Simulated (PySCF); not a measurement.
**CF3 (SMILES F[C](F)F) at USCS-MP2/def2-SVPD**

Aim: the vertical ionisation energy of CF3 at USCS-MP2/def2-SVPD, from 2 runs. 

The calculation is run with PySCF 2.14.0.

4 further runs of the same task are left out: 4 set aside as unsound or not needed. Runs told in other sessions of the task aren't counted.

## Step 1: The structure to begin with

The species is CF3 (4 atoms), meant as a doublet with charge 0. As SMILES, `F[C](F)F`. Geometry: relaxed at PBE0-D4/def2-TZVP.

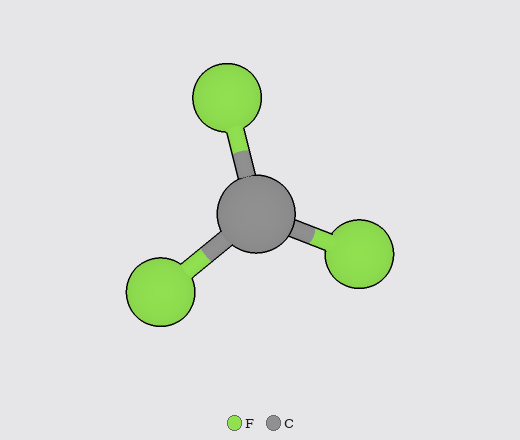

Viewed from a chosen angle; fluorine green, carbon grey.

## Step 2: The energy at USCS-MP2/def2-SVPD

calc.py

```python
# F[C](F)F
from pyscf import gto, scf, mp

mol = gto.M(
    atom=[
    ('F', (-1.227500, 0.024900, 0.265400)),
    ('C', (-0.039500, -0.059500, -0.286700)),
    ('F', (0.658900, -1.044900, 0.227300)),
    ('F', (0.608100, 1.079500, -0.205900)),
],
    spin=1,
    max_memory=1860,
    basis='def2-svpd',
    verbose=3,
    charge=0,
)

mf = scf.UHF(mol)
mf.conv_tol = 1e-10
mf.kernel()
if not mf.converged:
    mf = mf.newton().run(mf.mo_coeff, mf.mo_occ)

pt = mp.MP2(mf, frozen=4).run()
e_tot = mf.e_tot + 1.2 * pt.e_corr_os + pt.e_corr_ss / 3
print(f'total energy: {e_tot:.8f} hartree')
```

On the command line:

```bash
$ OMP_NUM_THREADS=1 python calc.py
```

The program printed:

```text
converged SCF energy = -335.880237810145  <S^2> = 0.75399139  2S+1 = 2.0039874
E(UMP2) = -336.56606630752  E_corr = -0.68582849737501
E(SCS-UMP2) = -336.535765056491  E_corr = -0.655527246345646
total energy: -336.53576506 hartree
```

It took 1.7 s on 1 thread of Intel Xeon 6975P-C (Granite Rapids), shared host; peak memory 0.22 GiB.

## Step 3: The singlet cation, same level

run.py

```python
from pyscf import gto, scf, mp

system = gto.Mole()
system.atom = '''
F     -2.319639     0.047054     0.501533
C     -0.074644    -0.112439    -0.541784
F      1.245141    -1.974575     0.429535
F      1.149142     2.039959    -0.389095
'''
system.charge = 1
system.max_memory = 1860
system.verbose = 3
system.basis = 'def2-svpd'
system.unit = 'bohr'
system.build()

mf = scf.RHF(system)
mf.conv_tol = 1e-10
mf.kernel()
if not mf.converged:
    mf = mf.newton().run(mf.mo_coeff, mf.mo_occ)

pt = mp.MP2(mf, frozen=4).run()
e_final = mf.e_tot + 1.2 * pt.e_corr_os + pt.e_corr_ss / 3
print(f'total energy: {e_final:.8f} hartree')
```

On the command line:

```bash
$ OMP_NUM_THREADS=1 python run.py
```

The program printed:

```text
converged SCF energy = -335.451219444619
E(RMP2) = -336.163432906807  E_corr = -0.712213462187752
E(SCS-RMP2) = -336.133579014168  E_corr = -0.682359569548818
total energy: -336.13357901 hartree
```

Run time: 1.1 s. Hardware: 1 thread of Intel Xeon 6975P-C (Granite Rapids), shared host; peak memory 0.21 GiB.

## Step 4: Results

At USCS-MP2/def2-SVPD, 4 core orbitals frozen:

```
                                                               quantity          value
                                              doublet CF3: total energy  -336.53577 Eh
                      doublet CF3: dipole moment (Hartree–Fock density)         0.65 D
doublet CF3: HOMO energy (Hartree–Fock orbitals) (highest over α and β)      -13.23 eV
 doublet CF3: LUMO energy (Hartree–Fock orbitals) (lowest over α and β)        1.63 eV
               doublet CF3: correlation energy (4 core orbitals frozen)     -655.5 mEh
                         doublet CF3: ⟨S²⟩ of the reference determinant          0.754
                                           singlet cation: total energy  -336.13358 Eh
                    singlet cation: HOMO energy (Hartree–Fock orbitals)      -27.66 eV
                    singlet cation: LUMO energy (Hartree–Fock orbitals)       -9.98 eV
                  singlet cation: HOMO–LUMO gap (Hartree–Fock orbitals)       17.67 eV
            singlet cation: correlation energy (4 core orbitals frozen)     -682.4 mEh
                     vertical ionisation energy (to the singlet cation)      10.944 eV
```

Removing an electron at fixed nuclei costs 10.94 eV (1056 kJ/mol).
